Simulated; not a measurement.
# CBFTe (SMILES FB=C=[Te]) (triplet): what the fields show

The calculation's input:

```
crystal:
  periodic: [false, false, false]
  atoms:
    - {symbol: C, position_ang: [0.000000, 0.000000, -0.529404]}
    - {symbol: B, position_ang: [0.000000, 0.000000, 0.849946]}
    - {symbol: F, position_ang: [0.000000, 0.000000, 2.150866]}
    - {symbol: Te, position_ang: [0.000000, 0.000000, -2.471407]}
basis:
  gaussian:
    orbitals: def2-TZVPD
magnetization:
  spin_polarized: true
  initial_magnetization: 2
hamiltonian:
  xc: {name: PBE0}
output:
  forces: true
  orbitals: {seedname: orbitals}
```

Run with:

```sh
dft run input.yaml --threads 1 --pin off --max-ram 2610MiB --events-out events.jsonl --progress --plain --runs-dir runs
```

Geometry: PBE-D3(BJ)/def2-SVP; core potentials replace the inner electrons of Te.

These are results of isolated molecule in a Gaussian basis; Kohn-Sham density functional theory, functional PBE0, not measurements.

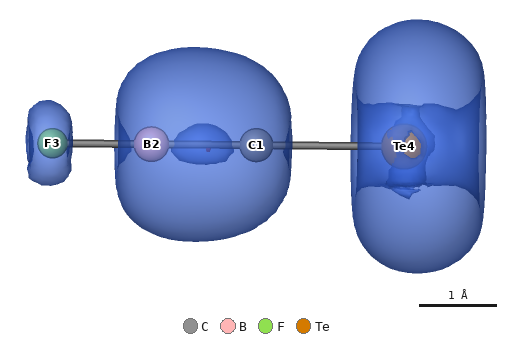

Figure 1. Isosurfaces of the spin density at +0.03 (blue) and −0.03 e/Å³ (red), seen from one side.

**Which atoms carry the spin?**

The unpaired spin (2 electrons) lies mostly on Te4 (about 1.0), C1 (about 0.5) and B2 (about 0.4), in electrons by Hirshfeld's partition.

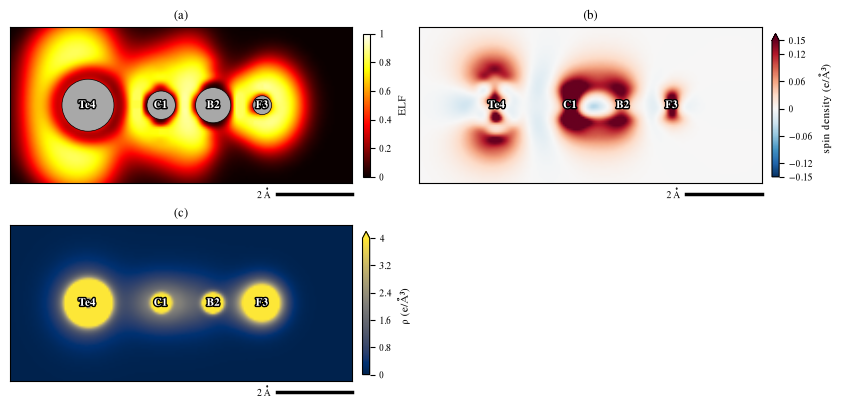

Figure 2. (a) ELF; (b) spin density; (c) electron density on a plane that holds the molecular axis. Grey discs cover the atomic cores in the ELF map.

**Describe what can be read from this map.**

The plane passes through C, B, F and Te nuclei. B–F (1.30 Å): ρ is about 2.4 e/Å³ halfway; the ELF peaks at about 0.85 between the atoms, as expected for a shared but strongly polarised pair. C–B (1.38 Å): ρ is about 1.8 e/Å³ halfway; the ELF peaks at about 0.90 between the atoms; a covalent bond. C–Te (1.94 Å): ρ is about 1 e/Å³ halfway; the ELF peaks at about 0.80 between the atoms, as expected for a covalent bond. The ELF also peaks beside Te4 and F3, away from the bonds: non-bonding electrons, paired or unpaired.

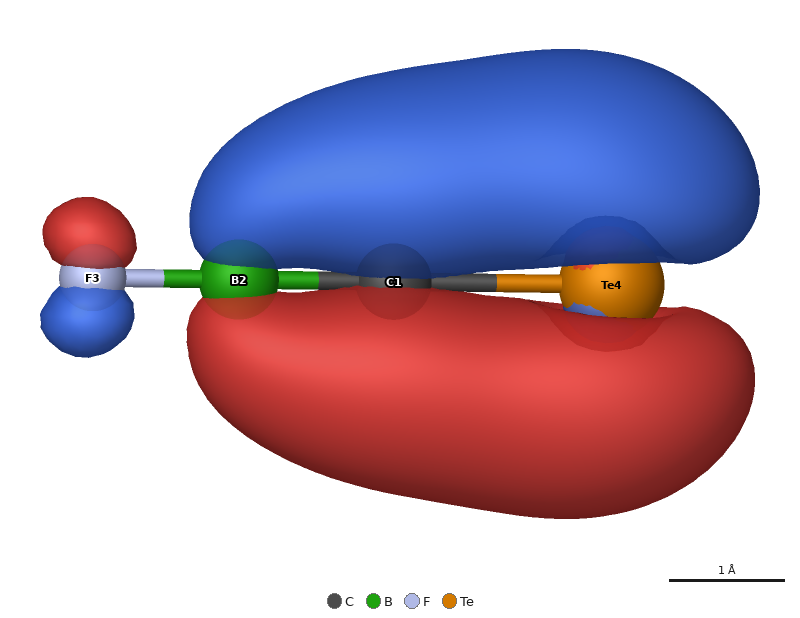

Figure 3. The HOMO (β) at ±0.08 Å⁻³ᐟ² (red and blue are the two phases), seen from one side.

**Where does this orbital lie, and at what energy?**

It lies mainly on Te4 (about 50 %), C1 (about 40 %) and B2 (about 10 %); it vanishes on the molecular axis (π type); π-bonding across Te4–C1. It is one of a degenerate set, so its orientation is arbitrary. Its energy is −7.56 eV.

Time and hardware: the run behind this (4 atoms in its input) took 14 s of wall time on one thread of Arm Neoverse V1. The host was shared with other jobs. The program was a development build.
